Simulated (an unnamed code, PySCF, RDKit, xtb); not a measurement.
**CH2MgS: a search for the lowest isomer**

Task: start from the formula CH2MgS, draw up candidate structures, narrow them down in stages, and characterise the one that lies lowest at 1000 K.

Plan: many cheap relaxations first (GFN2-xTB), then density-functional screening, relaxation at BLYP-D3(BJ)/def2-SVP, vibrations and a final energy. The numbers are computed, not measured.

7 further runs of the same task are left out: 7 set aside as unsound or not needed.

## Step 1: Candidates

All bonding patterns within simple valence rules are listed by program: one Lewis structure each, at most two rings and one unusual centre or charged pair. O–O, O–halogen and N–halogen bonds and N–N–N chains are not drawn. That gives 8 candidates.

```tsv
label	SMILES	spin
c501	C#[S][MgH]	singlet
c585	[CH][Mg][SH]	singlet
c724	[MgH][CH]=S	singlet
c848	[CH]1=[S+][MgH-]1	singlet
c858	[MgH][C]#[SH]	singlet
c865	[CH2]1[Mg][S]1	singlet
c907	[CH]1=[SH][Mg]1	singlet
c998	[CH][Mg][SH]	triplet
```

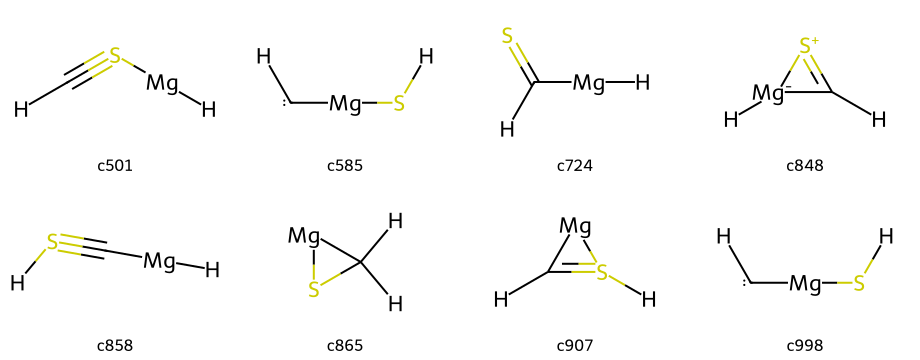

Structural formulas of the candidates.

Candidates are built by distance geometry, with a force field where one applies, in up to four conformers (letters a to d). 16 starts with atoms placed at random are added, to find patterns that the rules miss.

## Step 2: Search with GFN2-xTB

All 25 starts are relaxed the same way. One of them, c697 (atoms placed at random), in full:

Input file start.xyz:

```xyz
5
c697
C      0.375900    -1.449360     0.662090
Mg     0.194230     0.971400    -1.500350
S     -0.857160    -0.484120     0.225200
H      0.503100    -0.876870    -0.888460
H     -0.710320    -0.818940    -1.168750
```

Launch:

```
$ xtb start.xyz --gfn 2 --opt
```

The program printed, shortened:

```text
* xtb version 6.7.1
[...]
          :  # basis functions                  26          :
[...]
          :  # electrons                        14          :
[...]
          :  Hamiltonian                  GFN2-xTB          :
[...]
          :  net charge                          0          :
          :  unpaired electrons                  0          :
[...]
   *** convergence criteria satisfied after 19 iterations ***
[...]
   *** GEOMETRY OPTIMIZATION CONVERGED AFTER 26 ITERATIONS ***
[...]
   *** convergence criteria satisfied after 3 iterations ***
[...]
         ::                     SUMMARY                     ::
         :::::::::::::::::::::::::::::::::::::::::::::::::::::
         :: total energy              -6.832081254983 Eh    ::
         :: gradient norm              0.000115370645 Eh/a0 ::
         :: HOMO-LUMO gap              1.720689590160 eV    ::
         ::.................................................::
         :: SCC energy                -6.877684751873 Eh    ::
         :: -> isotropic ES            0.025338551763 Eh    ::
         :: -> anisotropic ES          0.003571036140 Eh    ::
         :: -> anisotropic XC          0.001438772595 Eh    ::
         :: -> dispersion             -0.002821231464 Eh    ::
         :: repulsion energy           0.045603496890 Eh    ::
         :: add. restraining           0.000000000000 Eh    ::
         :: total charge              -0.000000000000 e     ::
         :::::::::::::::::::::::::::::::::::::::::::::::::::::
[...]
         7        2.0000           -0.3444646              -9.3734 (HOMO)
         8                         -0.2812304              -7.6527 (LUMO)
[...]
     #   Z          covCN         q      C6AA      α(0)
     1   6          2.169    -0.124    34.057     9.437
     2  12          2.584     0.409   106.647    24.077
     3  16          1.478    -0.147   146.755    20.416
     4   1          1.622     0.003     2.987     2.698
     5   1          0.848    -0.140     7.267     4.225
[...]
     #   Z sym  total        # sym  WBO       # sym  WBO       # sym  WBO
 ---------------------------------------------------------------------------
     1   6      3.170 --     3      2.167     4      0.612     2      0.287
                             5      0.104
     2  12      1.794 --     5      0.805     3      0.354     4      0.349
                             1      0.287
     3  16      2.583 --     1      2.167     2      0.354
     4   1      1.000 --     1      0.612     2      0.349
     5   1      0.980 --     2      0.805     1      0.104
 ---------------------------------------------------------------------------
[...]
molecular dipole:
                 x           y           z       tot (Debye)
 q only:        0.716       0.669      -1.153
   full:        1.143       0.958      -1.659       5.670
molecular quadrupole (traceless):
[...]
          | TOTAL ENERGY               -6.832081254983 Eh   |
          | GRADIENT NORM               0.000115370645 Eh/α |
          | HOMO-LUMO GAP               1.720689590160 eV   |
           -------------------------------------------------
[...]
```

## Step 3: What the search left

25 of the 25 relaxations converged; 11 ended on a minimum already found. 14 distinct structures remain:

```tsv
label	start	SMILES after	spin	energy (kcal/mol)	note
c865a	drawn	[Mg][CH2][S] ‡	singlet	0.0	bonds changed
c724a	drawn and random	[CH]1[MgH][S]1 ‡	singlet	7.2	bonds changed
c129	random	[CH2]1[Mg][S]1	singlet	12.8	
c546	random	[MgH2][C][S] ‡	singlet	19.5	
c501a	drawn	C#[S][MgH]	singlet	22.9	
c809	random	[Mg][CH][SH] ‡	singlet	25.6	
c303	random and drawn	[Mg][CH][SH] ‡	singlet	30.1	
c697	random	[MgH][H][C][S] ‡	singlet	31.0	
c285	random	[H][H][Mg][C][S] ‡	singlet	39.6	loosely bound
c858a	drawn	[C]1[MgH][S]1.[H] ‡	singlet	47.2	loosely bound
c585a	drawn	[CH][Mg][SH]	singlet	77.9	
c998b	drawn	[CH][Mg][SH]	triplet	83.6	
c998a	drawn	[CH][Mg][SH]	triplet	84.4	
c544	random	[Mg][C][SH2] ‡	singlet	98.4
```

‡ marks the bonded skeleton alone, with all bonds drawn single: no Lewis structure was assigned that passes a check against the bond lengths.

GFN2-xTB has no spin polarisation, so it can't rank spin states and is rough for open shells.

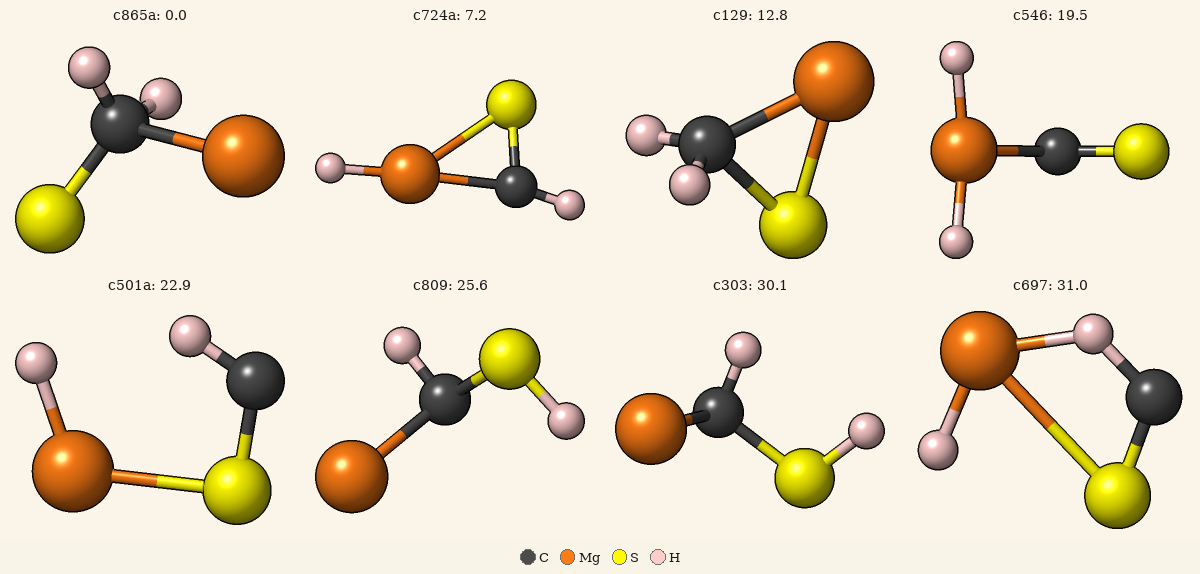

The 8 lowest minima that did not fall apart, with their GFN2-xTB energies in kcal/mol.

## Step 4: Screening with a density functional

A choice of the minima (the low ones first, few conformers of a pattern, up to a cap) and the lowest that fell apart get a single point at r2SCAN-D4/def2-SVP on the tight-binding geometry, and one at HF/STO-3G for comparison. The lowest singlets are also tried as triplets at the same geometry (label ending in t). The first, c865a:

Input file input.yaml:

```yaml
crystal:
  periodic: [false, false, false]
  atoms:
    - symbol: C
      position_ang: [1.084907, 0.144844, 1.508742]
    - symbol: Mg
      position_ang: [1.696647, 2.067439, 0.543373]
    - symbol: S
      position_ang: [1.902535, -1.197596, 0.896076]
    - symbol: H
      position_ang: [1.331582, 0.422481, 2.540123]
    - symbol: H
      position_ang: [0.016757, 0.204735, 1.266887]
basis:
  gaussian: {orbitals: def2-SVP}
hamiltonian: {xc: {name: r2SCAN}, dispersion: d4}
scf: {lower_state_search: "off"}
output: {orbitals: {seedname: orbitals}}
```

Launch:

```
$ dft run input.yaml --threads 1 --pin off --max-ram 2610MiB --events-out events.jsonl --progress --plain --runs-dir runs
```

The program printed, shortened:

```text
Warning: RAYON_NUM_THREADS=1 ignored (pool sized by the plan → 1); use --threads N
Functional definition: r2SCAN
  name "r2SCAN"
[...]
658 factors; their error is unknown
[...]
mean field -17339.48312310 eV, -637.2142516502 hartree, gradient 1.6e-6 eV, S^2 0.000000; 0 other end points of the search recorded, 0 dependent functions left out
reference -17339.48313600 eV, -637.2142521242 hartree; 18, 18 occupied and 42, 42 virtual orbitals, 658 factors
Total energy: -17339.50846110 eV, -637.2151828046 hartree
Checks for a lower state left out: stability, starts, cluster_reference, orbital_swaps, neighbouring_geometries, increment
```

Wall time 3 s (1 thread of Arm Neoverse N1, shared host).

Relative energies in kcal/mol, each column from its lowest structure that stays in one piece:

```tsv
label	SMILES	spin	GFN2-xTB	HF/STO-3G	r2SCAN-D4/def2-SVP
c724a	[CH]1[MgH][S]1 ‡	singlet	7.2	0.0	0.0
c129	[CH2]1[Mg][S]1	singlet	12.8	23.9	2.0
c865a	[Mg][CH2][S] ‡	singlet	0.0	44.1	2.1
c865at	[Mg][CH2][S] ‡	triplet	–	–	8.4
c129t	[CH2]1[Mg][S]1	triplet	–	–	16.0
c724at	[CH]1[MgH][S]1 ‡	triplet	–	–	29.7
c501a	C#[S][MgH]	singlet	22.9	49.4	36.2
c546	[MgH2][C][S] ‡	singlet	19.5	44.3	45.2
c285	[H][H][Mg][C][S] ‡	singlet	39.6	110.1	49.6
```

‡ marks the bonded skeleton alone, with all bonds drawn single: no Lewis structure was assigned that passes a check against the bond lengths.

## Step 5: A second chance for lost patterns

Some ordinary bonding patterns rearranged or fell apart under GFN2-xTB. Their starts are relaxed at r2SCAN-D4/def2-SVP instead (label ending in r). The first, c858ar:

Input file input.yaml:

```yaml
crystal:
  periodic: [false, false, false]
  atoms:
    - {symbol: C, position_ang: [1.327335, 0.359611, 0.799682]}
    - {symbol: Mg, position_ang: [0.499270, -0.290146, 2.604644]}
    - {symbol: S, position_ang: [1.815099, 0.763420, -0.385540]}
    - {symbol: H, position_ang: [-0.141208, -0.778306, 4.190721]}
    - {symbol: H, position_ang: [2.633062, 1.610973, -0.417874]}
basis:
  gaussian: {orbitals: def2-SVP}
hamiltonian: {xc: r2scan, dispersion: d4}
scf: {lower_state_search: "off"}
relax: {f_tol: 0.01}
output: {orbitals: {seedname: orbitals}}
```

Launch:

```
$ dft run input.yaml --threads 1 --pin off --max-ram 2610MiB --events-out events.jsonl --progress --plain --runs-dir runs
```

The program printed, shortened:

```text
Warning: RAYON_NUM_THREADS=1 ignored (pool sized by the plan → 1); use --threads N
[...]
[... 2 set-up lines as earlier in the session ...]
[...]
658 factors; their error is unknown
[...]
mean field -17334.40661320 eV, -637.0276933525 hartree, gradient 2.7e-6 eV, S^2 0.000000; 0 other end points of the search recorded, 0 dependent functions left out
[...]
reference -17334.40662697 eV, -637.0276938584 hartree; 18, 18 occupied and 42, 42 virtual orbitals, 658 factors
relax step   1: F+E_penalty+E_count = -17334.42611350 eV  Δ(F+E_penalty+E_count) = +0.000e0 eV  max|allowed force component| = 2.045e1 eV/Å  Δτ_max = 0.0000 Å  (15 SCF iters, accepted)
[...]
relax step   5: F+E_penalty+E_count = -17337.64874963 eV  Δ(F+E_penalty+E_count) = -2.196e-3 eV  max|allowed force component| = 1.533e-2 eV/Å  Δτ_max = 0.0273 Å  (20 SCF iters, accepted)
[...]
relax step   6: F+E_penalty+E_count = -17337.64885175 eV  Δ(F+E_penalty+E_count) = -1.021e-4 eV  max|allowed force component| = 9.339e-3 eV/Å  Δτ_max = 0.0046 Å  (21 SCF iters, accepted)
Total energy: -17337.64886520 eV, -637.1468439155 hartree
Atom 0 at     1.258873     0.320945     0.924339 Å, force     0.009339     0.005940    -0.001311 eV/Å
Atom 1 at     0.498089    -0.280102     2.690366 Å, force    -0.002786    -0.002515    -0.003665 eV/Å
Atom 2 at     1.769764     0.689771    -0.525742 Å, force     0.000156     0.002311     0.001112 eV/Å
Atom 3 at    -0.154194    -0.802061     4.164833 Å, force     0.000371     0.001094     0.001128 eV/Å
Atom 4 at     2.761026     1.736999    -0.462163 Å, force    -0.007080    -0.006830     0.002736 eV/Å
Dipole moment:     0.099158     0.093488    -0.098760 e Å
Checks for a lower state left out: stability, starts, cluster_reference, orbital_swaps, neighbouring_geometries, increment
```

Run time: 20 s. Hardware: 1 thread of Arm Neoverse N1, shared host.

Energies at r2SCAN-D4/def2-SVP after that relaxation, from the lowest structure of the screen (which was not relaxed at this level):

```tsv
label	SMILES	spin	energy (kcal/mol)
c858ar	[MgH][C]#[SH]	singlet	44.9
```

## Step 6: Refinement at BLYP-D3(BJ)/def2-SVP

5 candidates are relaxed at BLYP-D3(BJ)/def2-SVP (chosen among the lowest in one piece, with other spins of them). The first, c724a:

Input file input.yaml:

```yaml
basis:
  gaussian:
    orbitals: def2-SVP
crystal:
  periodic: [false, false, false]
  atoms:
    - {symbol: C, position_ang: [2.064510, 0.354828, 0.817376]}
    - {symbol: Mg, position_ang: [0.667759, 0.185768, 2.367585]}
    - {symbol: S, position_ang: [0.709894, 0.775107, -0.051534]}
    - {symbol: H, position_ang: [-0.324783, 0.040728, 3.572036]}
    - {symbol: H, position_ang: [2.956718, 0.376795, 0.176766]}
hamiltonian:
  xc: {name: BLYP}
  dispersion: d3bj
scf:
  lower_state_search: off
relax:
  f_tol: 0.003
```

Launch:

```
$ dft run input.yaml --threads 1 --pin off --max-ram 2610MiB --events-out events.jsonl --progress --plain --runs-dir runs
```

The program printed, shortened:

```text
Warning: RAYON_NUM_THREADS=1 ignored (pool sized by the plan → 1); use --threads N
[...]
Functional definition: BLYP
  name "BLYP"
[...]
658 factors; their error is unknown
[...]
mean field -17341.35582912 eV, -637.2830723271 hartree, gradient 1.0e-6 eV, S^2 0.000000; 0 other end points of the search recorded, 0 dependent functions left out
[...]
reference -17341.35614209 eV, -637.2830838284 hartree; 18, 18 occupied and 42, 42 virtual orbitals, 658 factors
relax step   1: F+E_penalty+E_count = -17341.58699555 eV  Δ(F+E_penalty+E_count) = +0.000e0 eV  max|allowed force component| = 1.193e0 eV/Å  Δτ_max = 0.0000 Å  (17 SCF iters, accepted)
[...]
relax step   6: F+E_penalty+E_count = -17341.73321149 eV  Δ(F+E_penalty+E_count) = -4.079e-4 eV  max|allowed force component| = 7.114e-3 eV/Å  Δτ_max = 0.0097 Å  (20 SCF iters, accepted)
[...]
relax step   7: F+E_penalty+E_count = -17341.73323059 eV  Δ(F+E_penalty+E_count) = -1.910e-5 eV  max|allowed force component| = 8.758e-4 eV/Å  Δτ_max = 0.0035 Å  (22 SCF iters, accepted)
Total energy: -17341.73354785 eV, -637.2969532342 hartree
Atom 0 at     2.026643     0.372996     0.767414 Å, force     0.000809    -0.000179     0.000269 eV/Å
Atom 1 at     0.635632     0.199504     2.331276 Å, force    -0.000089     0.000317     0.000267 eV/Å
Atom 2 at     0.711377     0.808931    -0.190601 Å, force    -0.000018     0.000055    -0.000430 eV/Å
Atom 3 at    -0.311327     0.002117     3.720169 Å, force     0.000174    -0.000201    -0.000226 eV/Å
Atom 4 at     3.011773     0.349677     0.253972 Å, force    -0.000876     0.000008     0.000121 eV/Å
Dipole moment:     0.241860    -0.008992    -0.113813 e Å
Checks for a lower state left out: stability, starts, cluster_reference, orbital_swaps, neighbouring_geometries, increment
```

Wall time 13 s (1 thread of Arm Neoverse N1, shared host).

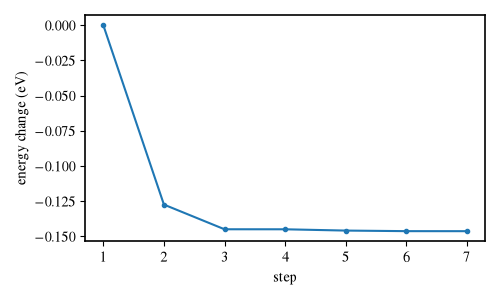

Energy along the run, all evaluated steps.

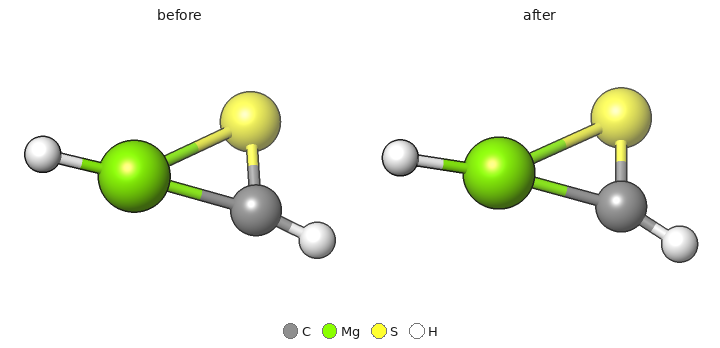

Before and after, at one scale.

After the run. Bond lengths: C1–Mg2 2.100 Å, C1–S3 1.685 Å, Mg2–S3 2.596 Å, Mg2–H4 1.693 Å, C1–H5 1.111 Å. Angles: C1–Mg2–S3 40.3°, Mg2–C1–S3 85.9°, C1–S3–Mg2 53.8°, C1–Mg2–H4 172.4°, S3–Mg2–H4 147.2°, Mg2–C1–H5 158.4°, S3–C1–H5 115.8°.

## Step 7: After refinement

```tsv
label	spin	r2SCAN-D4/def2-SVP (kcal/mol)	BLYP-D3(BJ)/def2-SVP, relaxed (kcal/mol)	time	note
c865a	singlet	2.1	0.0	19 s	fell apart ([CH2][S].[Mg] ‡)
c724a	singlet	0.0	4.3	13 s	
c865at	triplet	8.4	4.5	2.1 min	rearranged to [CH2][S][Mg]
c129t	triplet	16.0	4.5	72 s	same minimum as c865at
c129	singlet	2.0	11.7	13 s
```

‡ marks the bonded skeleton alone, with all bonds drawn single: no Lewis structure was assigned that passes a check against the bond lengths.

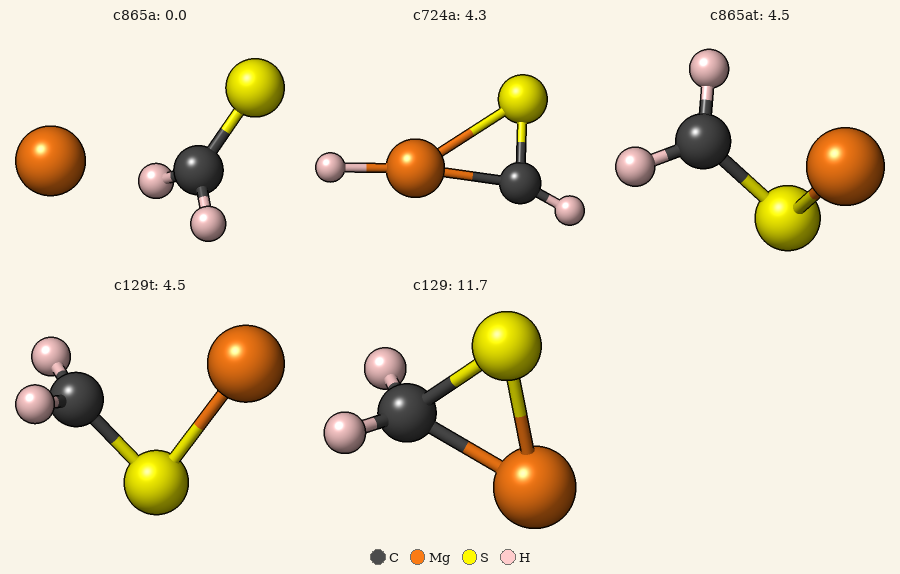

The relaxed structures, with energies at BLYP-D3(BJ)/def2-SVP in kcal/mol.

## Step 8: Harmonic analysis of the finalists

The lowest few in one piece go on as finalists (c865a drops out). Harmonic vibrations at BLYP-D3(BJ)/def2-SVP test each finalist and give the zero-point energy and the thermal terms. The first, c724a:

Input file input.yaml:

```yaml
basis:
  gaussian: {orbitals: def2-SVP}
crystal:
  periodic: [false, false, false]
  atoms:
    - {symbol: C, position_ang: [2.026643, 0.372996, 0.767414]}
    - {symbol: Mg, position_ang: [0.635632, 0.199504, 2.331276]}
    - {symbol: S, position_ang: [0.711377, 0.808931, -0.190601]}
    - {symbol: H, position_ang: [-0.311327, 0.002117, 3.720169]}
    - {symbol: H, position_ang: [3.011773, 0.349677, 0.253972]}
hamiltonian: {xc: {name: BLYP}, dispersion: d3bj}
scf: {lower_state_search: off}
phonons: {}
```

Launch:

```
$ dft run input.yaml --threads 1 --pin off --max-ram 2610MiB --events-out events.jsonl --progress --plain --runs-dir runs
```

The program printed, shortened:

```text
Warning: RAYON_NUM_THREADS=1 ignored (pool sized by the plan → 1); use --threads N
[... 2 set-up lines as earlier in the session ...]
[...]
658 factors; their error is unknown
[...]
mean field -17341.50533474 eV, -637.2885665573 hartree, gradient 3.8e-7 eV, S^2 0.000000; 0 other end points of the search recorded, 0 dependent functions left out
[...]
reference -17341.50565178 eV, -637.2885782084 hartree; 18, 18 occupied and 42, 42 virtual orbitals, 658 factors
[...]
658 factors; their error is unknown
mean field -17341.50521062 eV, -637.2885619960 hartree, gradient 8.7e-7 eV, S^2 0.000000; 0 other end points of the search recorded, 0 dependent functions left out
[...]
reference -17341.50552774 eV, -637.2885736498 hartree; 18, 18 occupied and 42, 42 virtual orbitals, 658 factors
[...]
658 factors; their error is unknown
[...]
mean field -17341.50531816 eV, -637.2885659479 hartree, gradient 1.6e-6 eV, S^2 0.000000; 0 other end points of the search recorded, 0 dependent functions left out
[...]
reference -17341.50563518 eV, -637.2885775981 hartree; 18, 18 occupied and 42, 42 virtual orbitals, 658 factors
Total energy: -17341.73354411 eV, -637.2969530970 hartree
Atom 0 at     2.026643     0.372996     0.767414 Å, force     0.000774    -0.000168     0.000249 eV/Å
Atom 1 at     0.635632     0.199504     2.331276 Å, force    -0.000050     0.000301     0.000309 eV/Å
Atom 2 at     0.711377     0.808931    -0.190601 Å, force     0.000006     0.000055    -0.000447 eV/Å
Atom 3 at    -0.311327     0.002117     3.720169 Å, force     0.000160    -0.000195    -0.000239 eV/Å
Atom 4 at     3.011773     0.349677     0.253972 Å, force    -0.000888     0.000007     0.000128 eV/Å
Dipole moment:     0.241860    -0.008992    -0.113813 e Å
Vibrations: 195.45 343.12 357.10 542.62 662.77 920.18 1075.99 1613.33 2978.85 cm⁻¹, zero-point energy 0.538675 eV
Checks for a lower state left out: stability, starts, cluster_reference, orbital_swaps, neighbouring_geometries, increment
```

Run time: 39 s. Hardware: 1 thread of Arm Neoverse N1, shared host.

## Step 9: Zero-point energy and free-energy terms

At 1000 K and 1 atm, ideal gas, rigid rotor and harmonic oscillator:

```tsv
label	SMILES	spin	point group	lowest mode (cm⁻¹)	zero-point (kcal/mol)	G − E (kcal/mol)
c724a	[CH]1[MgH][S]1 ‡	singlet	Cs	195	12.4	-62.1
c865at	[CH2][S][Mg]	triplet	C1	73	14.9	-65.8
c129	[CH2]1[Mg][S]1	singlet	Cs	254	15.3	-57.7
```

Chiral structures get −RT ln 2 for their mirror image.

‡ marks the bonded skeleton alone, with all bonds drawn single: no Lewis structure was assigned that passes a check against the bond lengths.

## Step 10: Energies at the top level

Single points at CCSD(T)/def2-TZVPP on the refined geometries decide the order.

c724a, CCSD(T)/def2-TZVPP:

Edit input.yaml of step 8 so:

```diff
@@ -1,3 +1 @@
-basis:
-  gaussian: {orbitals: def2-SVP}
 crystal:
@@ -10,4 +8,7 @@
     - {symbol: H, position_ang: [3.011773, 0.349677, 0.253972]}
-hamiltonian: {xc: {name: BLYP}, dispersion: d3bj}
-scf: {lower_state_search: off}
-phonons: {}
+basis:
+  gaussian:
+    orbitals: def2-TZVPP
+correlation:
+  method: ccsd_t
+  frozen_orbitals: {S: 5, H: 0, Mg: 1, C: 1}
```

Launch:

```
$ dft run input.yaml --threads 1 --pin off --max-ram 2610MiB --events-out events.jsonl --progress --plain --runs-dir runs
```

The program printed, shortened:

```text
Warning: RAYON_NUM_THREADS=1 ignored (pool sized by the plan → 1); use --threads N
Functional definition: HF
  name "HF"
[...]
860 factors; integrals over basis functions are off by at most 1.1e-3 eV
[...]
mean field -17310.49254683 eV, -636.1488676228 hartree, gradient 2.9e-6 eV, S^2 0.000000; 0 other end points of the search recorded, 0 dependent functions left out; unrestricted orbitals would lower it
7 core orbitals not correlated: weight in the atoms' cores, before any rotation towards them, 1.000 or more for the frozen orbitals, at most 0.000 for the correlated occupied ones
reference -17310.49254683 eV, -636.1488676228 hartree; 11, 11 occupied and 115, 115 virtual orbitals, 860 factors
second order -14.41880198 eV of doubles, -0.00000000 eV of singles
cycle   1  -14.87769308 eV  change   -4.6e-1 eV  update   1.0e-1
[...]
cycle  10  -15.37401901 eV  change    2.2e-5 eV  update   1.8e-5
perturbative correction -0.61571983 eV, -0.0226272863 hartree
Total energy: -17326.48228566 eV, -636.7364796867 hartree
```

It took 41 s on 1 thread of Arm Neoverse N1, shared host; peak memory 0.72 GiB.

(Part 1 of 2 ends here.)
